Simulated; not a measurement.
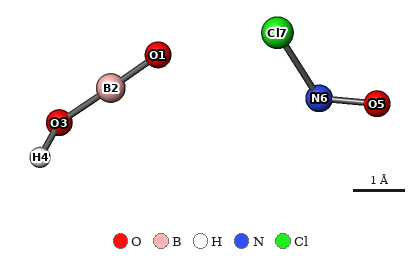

Fig. 1: The structure (ball-and-stick view, seen at a tilt; atoms are numbered from 1 in the order of the input).

# Single-point calculation, with input and output: BNHClO3

The run: single-point calculation of BNHClO3, SMILES O=BO.O=NCl. Method and program: BHLYP/def2-SVP, RKS, dispersion D3(BJ)-ATM.

### The input
```yaml
crystal:
  periodic: [false, false, false]
  atoms:
    - symbol: O
      position_ang: [-1.555100, 0.523500, 0.428500]
    - symbol: B
      position_ang: [-0.423900, 0.132000, 0.248600]
    - symbol: O
      position_ang: [0.816700, -0.302000, 0.108600]
    - symbol: H
      position_ang: [1.162300, -0.353500, -0.785700]
    - symbol: O
      position_ang: [-4.753410, -2.944800, 1.828270]
    - symbol: N
      position_ang: [-3.657050, -2.572730, 1.942580]
    - symbol: Cl
      position_ang: [-3.442490, -0.792720, 1.985930]
basis:
  gaussian:
    orbitals: def2-SVP
magnetization:
  spin_polarized: false
  initial_magnetization: 0
hamiltonian:
  xc: {name: BHLYP}
  dispersion: d3bjatm
```

Command:
```bash
dft run run.yaml --threads 1 --pin off --max-ram 2610MiB --events-out events.jsonl --progress --plain --runs-dir runs
```

### Output
```
Functional definition: BHLYP
  name "BHLYP"
  parameter a = 0.5
  exchange = (1 - a)*b88_x + a*exact_x
  correlation = lyp_c
885 factors; integrals over basis functions are off by at most 1.3e-3 eV
mean field evaluation 1: about -20823.0550 eV, gradient 6.3e1 eV
mean field evaluation 2: about -20815.2355 eV, gradient 9.2e1 eV
mean field evaluation 4: about -20830.0021 eV, gradient 3.5e0 eV
mean field evaluation 8: about -20830.5807 eV, gradient 8.1e-1 eV
mean field evaluation 16: about -20830.5820 eV, gradient 5.4e-4 eV
mean field -20830.58199346 eV, -765.5097687839 hartree, gradient 6.7e-5 eV, S^2 0.000000; 0 other end points of the search recorded, 0 dependent functions left out
reference -20830.58214719 eV, -765.5097744335 hartree; 27, 27 occupied and 66, 66 virtual orbitals, 885 factors
Total energy: -20830.73492793 eV, -765.5153890223 hartree
```

### Key numbers

- outcome: converged
- total energy: −765.515389 hartree
- SCF energy: −765.509774 hartree
- dispersion energy: −0.005615 hartree
- basis functions: 93
- SCF solution under orbital rotations: stable
- hardware: 1 thread of Intel Xeon @ 2.50GHz (Skylake/Cascade Lake), 189 GiB of memory available, shared host
- wall time: 6 s
- peak memory: 0.17 GiB
